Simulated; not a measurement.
Below: the partial phonon density of states against wavenumber of HfO2 (model cell, started as CdI2 type), space group P-3m1.

Level of theory: DFT PBEsol, scalar-relativistic, plane waves, PAW. Run with cutoff 420 eV, 9×9×4 k-mesh, 3×3×2 q-mesh, fixed occupations. The program's warnings: phonon interpolation lacks quadrupole term. The program warns that the interpolation holds no quadrupole term, so branches close to Γ can be off in this crystal. Spin-orbit coupling is left out, which can matter for the heavy elements here. The starting cell was built on a prototype and not taken from a measurement, so the phase need not exist.

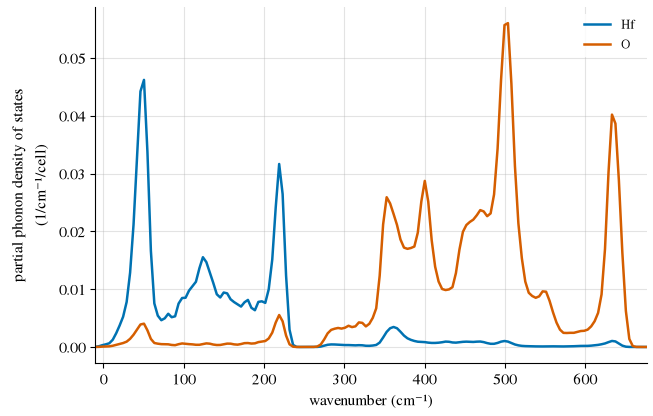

Partial phonon density of states, plotted against wavenumber.

**Question.** Describe the result.

The most distinct maxima of the partial phonon density of states (Hf) lie at 50, 124 and 219 cm⁻¹, the highest at 50.5 cm⁻¹. The top quarter of the spectrum is 98 % motion of O, the lightest element.

The partial phonon density of states has structure finer than the step of the table below, so its rows give means over 25 cm⁻¹, whole bins alone (the curve runs from -10 to 677 cm⁻¹). Peaks (cm⁻¹: height): Hf 50.5: 0.0462, 123.9: 0.0155, 218.9: 0.0317; O 352.8: 0.0259, 400.3: 0.0287, 503.9: 0.0560, 633.5: 0.0402.

Phonopy on the run's constants, 21x21x11 mesh, Gaussian sigma 4.9 cm-1. Interpolated from a 3×3×2 q mesh. Table of partial phonon density of states by wavenumber; means over each step; values in 1/cm⁻¹/cell:

```csv
wavenumber (cm⁻¹),Hf,O
25,0.00739,8.7e-4
50,0.0321,0.00283
75,0.00564,5.0e-4
100,0.00836,4.8e-4
125,0.0132,4.8e-4
150,0.00899,4.6e-4
175,0.00739,5.6e-4
200,0.00968,0.00134
225,0.0164,0.00279
250,2.5e-5,4.6e-6
275,2.2e-4,0.00145
300,3.5e-4,0.00337
325,2.6e-4,0.00417
350,0.00193,0.0187
375,0.00208,0.0184
400,8.3e-4,0.0224
425,8.2e-4,0.0109
450,8.6e-4,0.0191
475,7.6e-4,0.0236
500,8.0e-4,0.0449
525,1.9e-4,0.0147
550,1.0e-4,0.00829
575,1.0e-4,0.00290
600,2.0e-4,0.00312
625,6.6e-4,0.0208
650,2.5e-4,0.0129
```

Cost of the run (DFPT phonons, PBEsol, HfO2, 3 atoms, k-mesh 9×9×4, cutoff 420 eV, q-mesh 3×3×2): 93 s of wall time on 4 threads of Arm Neoverse V2, shared host.

[Logs are printed without paths, hosts, clocks, repeated set-up lines and the standing remarks that a program may print on its own settings, such as how far it seeks lower states.]

[Hosts, paths, dates, database ids (printed as entryN), source tags and the programs' standing remarks are cut or masked in the printed files.]
